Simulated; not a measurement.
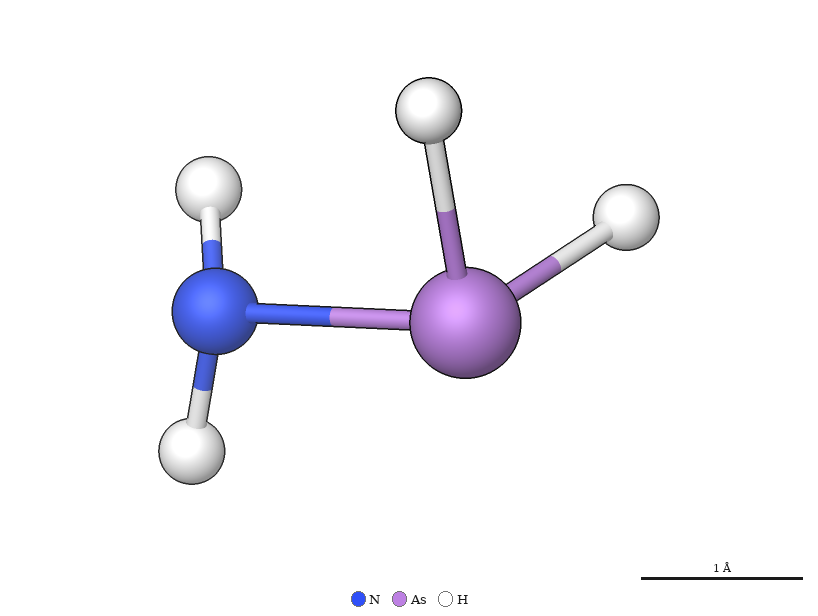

The picture shows the input geometry.

The calculation was set up as follows.

```yaml
crystal:
  periodic: [false, false, false]
  atoms:
    - {symbol: N, position_ang: [-0.250321, -0.931661, -0.052752]}
    - {symbol: As, position_ang: [-0.531268, 0.900614, -0.053193]}
    - {symbol: H, position_ang: [0.718775, -1.211599, 0.006034]}
    - {symbol: H, position_ang: [-0.763309, -1.368388, 0.700520]}
    - {symbol: H, position_ang: [0.173905, 1.156443, -1.379419]}
    - {symbol: H, position_ang: [0.694219, 1.390692, 0.732710]}
basis:
  gaussian: {orbitals: def2-SVP}
hamiltonian: {xc: {name: revPBE}, dispersion: d3bjatm}
md: {timestep: 0.5 fs, n_steps: 50, ensemble: nvt_nose_hoover, temperature: 1000, initial_velocities: maxwell_boltzmann, seed: 981}
```

Command:

```sh
dft run in.yaml --threads 2 --pin off --events-out ev --progress --plain --max-ram 4352MiB
```

Result (its end):

```
mean field -62381.87445732 eV, -2292.4916023532 hartree, gradient 2.6e-5 eV, S^2 0.000000; 1 other end points of the search recorded, 0 dependent functions left out
the calculation of the forces begins
reference -62381.87449123 eV, -2292.4916035996 hartree; 22, 22 occupied and 44, 44 virtual orbitals, 767 factors
md step    50: t =    25.00 fs  T =   509.3 K  F+E_penalty+E_count = -62382.09480981 eV  E_kin = 0.263305 eV  conserved = -62381.84001448 eV  (27 SCF iters)
Total energy: -62382.09484373 eV, -2292.4997014044 hartree
Atom 0 at    -0.237934    -0.998029    -0.083518 Å, force    -0.984779    -0.589302     2.295123 eV/Å
Atom 1 at    -0.534174     0.915220    -0.051835 Å, force     0.879440    -0.590850     0.121444 eV/Å
Atom 2 at     0.712118    -1.386246     0.074629 Å, force     0.213041     0.721732    -0.444005 eV/Å
Atom 3 at    -0.668224    -1.313251     0.860482 Å, force     0.252359     0.389649    -1.562560 eV/Å
Atom 4 at     0.145120     1.027441    -1.459824 Å, force     0.166532     0.377122     0.547594 eV/Å
Atom 5 at     0.678446     1.475782     0.911169 Å, force    -0.526593    -0.308350    -0.957596 eV/Å
Dipole moment:     0.176227    -0.026758     0.222523 e Å
```

The calculation finished and met its thresholds.

The calculation behind this (6 atoms in its input) needed 36 s on 2 threads of Intel Xeon Platinum 8375C. The host was shared, so the time is rough. The program was a development build.
